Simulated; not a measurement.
# Simulated scanning tunnelling microscopy of two layers of alpha-In₂S₃ ferroelectric layer

Constant-current images of two layers of alpha-In₂S₃ ferroelectric layer, simulated with PBE-D3(BJ), 18 × 18 k-points in the plane, at a sample bias of −2 V and +2 V. Heights count from the topmost atom.

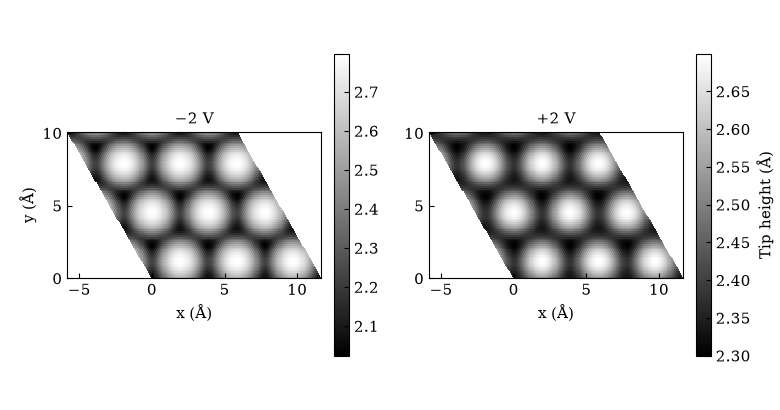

At −2 V, where electrons tunnel out of filled states of the sample, the tip stands highest over an S atom of the outermost layer, and its height varies by 0.77 Å. At +2 V, where electrons tunnel into empty states of the sample, the tip stands highest over an S atom of the outermost layer, and its height varies by 0.40 Å. Both polarities show the maximum at the same kind of site. The images rest on the density of states at the tip's centre (Tersoff–Hamann), without a real tip's shape or forces. Whether such a sheet can be made isn't tested here.

The run (SCF and DOS, PBE-D3(BJ), In2S3, 10 atoms, k-mesh 18×18×1, cutoff 420 eV) took 30 s on 2 threads of AMD EPYC 9R45 (Zen 5), shared host.
